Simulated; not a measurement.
# Phonon sideband, S = 58.7

A model of a colour centre with displaced harmonic modes; the modes are chosen for illustration and stand for no material. The left panel shows four vibrations and how strongly an electronic transition excites each, the right one the spectrum that follows at 200 K. The transition without any vibration lies at 7.532 eV (dashed).

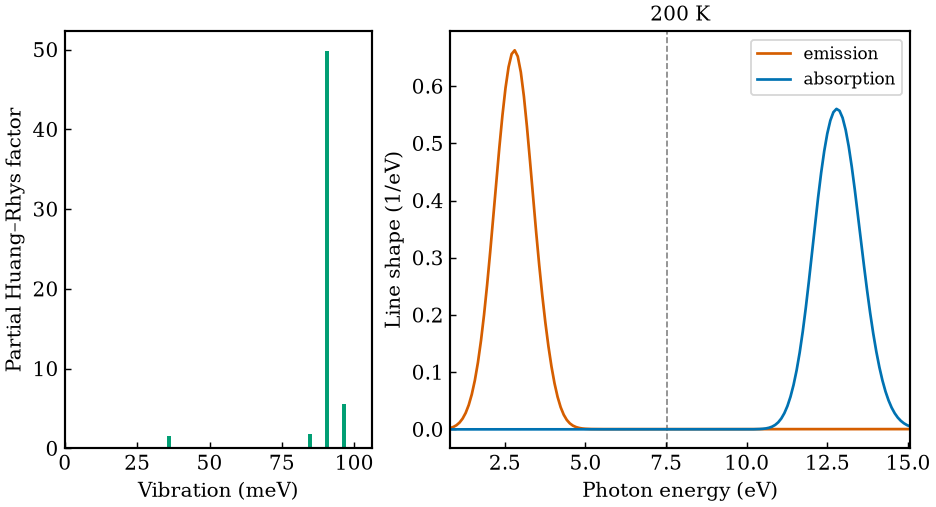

The Huang–Rhys factors add up to 58.72, the mean number of quanta that the transition leaves behind at low temperature. The mode at 90.7 meV carries the largest part of the relaxation energy, which is 5.26 eV in all. At absolute zero the zero-phonon line has a share exp(−58.72) = 3.1 × 10⁻²⁶ of the line shape, before the factor of the photon energy that emission and absorption add, so the spectrum is all sideband. Emission peaks at 2.805 eV and absorption at 12.780 eV, on either side of the zero-phonon line.

Values given without a source come from calculations.

The run (sum-sidebands (post-processing)) took 2.1 s on 1 thread of Arm Neoverse N1, shared host.
